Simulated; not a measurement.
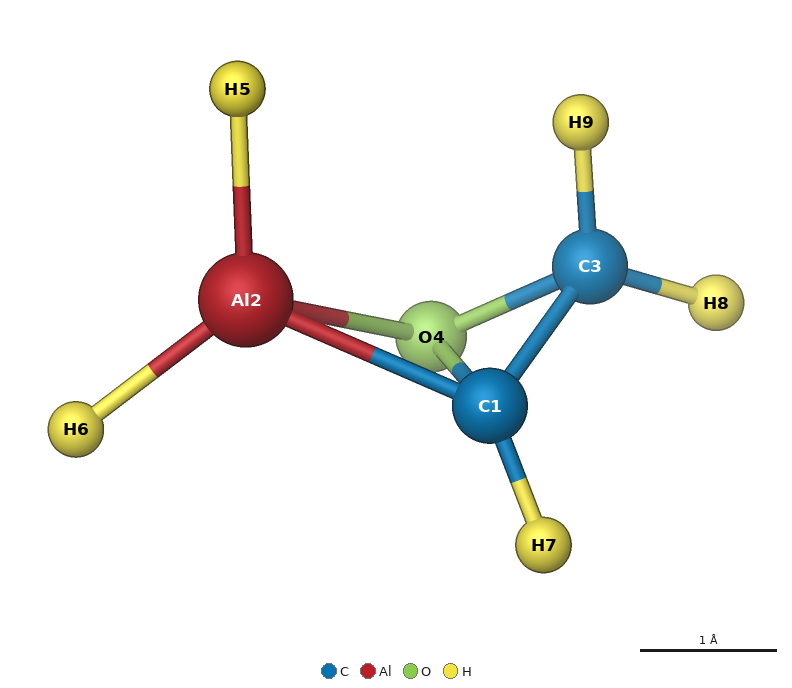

Orthographic view. Depth is shown by fading: the farther an atom, the more it takes the colour of the background. The geometry was computed by an optimisation with PBE-D4/def2-SVP. No frequency run is at hand to confirm it as a minimum.

Write a Z-matrix (Å, degrees) in the order of the atom numbers, with these reference atoms: 2 to 1; 3 to 1, 2; 4 to 3, 1, 2; 5 to 2, 1, 3; 6 to 2, 5, 4; 7 to 1, 3, 4; 8 to 3, 4, 1; 9 to 3, 8, 4.

```
C  
Al   1   1.967
C    1   1.478   2   101.0
O    3   1.449   1    65.3   2   -54.9
H    2   1.599   1   115.3   3   -44.9
H    2   1.595   5   125.8   4  -134.6
H    1   1.105   3   116.0   4    97.9
H    3   1.105   4   112.0   1   114.0
H    3   1.108   8   114.5   4  -132.8
```

Run time: the run behind this (9 atoms in its input) took 50 s of wall time on 2 threads of Intel Xeon Platinum 8488C. The host was shared, and the program was a development build.
